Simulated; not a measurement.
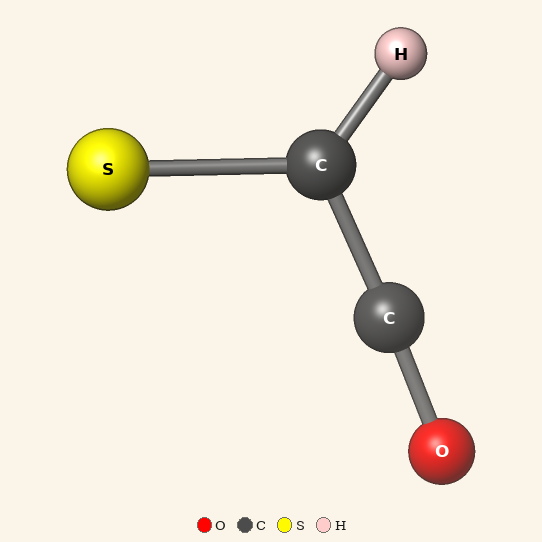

All atoms lie in one plane, which faces the viewer. The species is neutral and a spin doublet. The computed structure is the end point of a PBE0-D4/def2-TZVP optimisation. No frequency run is at hand to confirm it as a minimum.

Which symmetry elements does this geometry have?

Answer. It has 1 mirror plane, so the point group is Cs. The group has 2 operations. The geometry is achiral, and symmetry allows a dipole moment.

Timing: the PBE0-D4/def2-TZVP run behind this (5 atoms in its input) took 33 s (wall time) on 2 threads of Intel Xeon Platinum 8259CL. The host was shared with other jobs. The program was a development build.
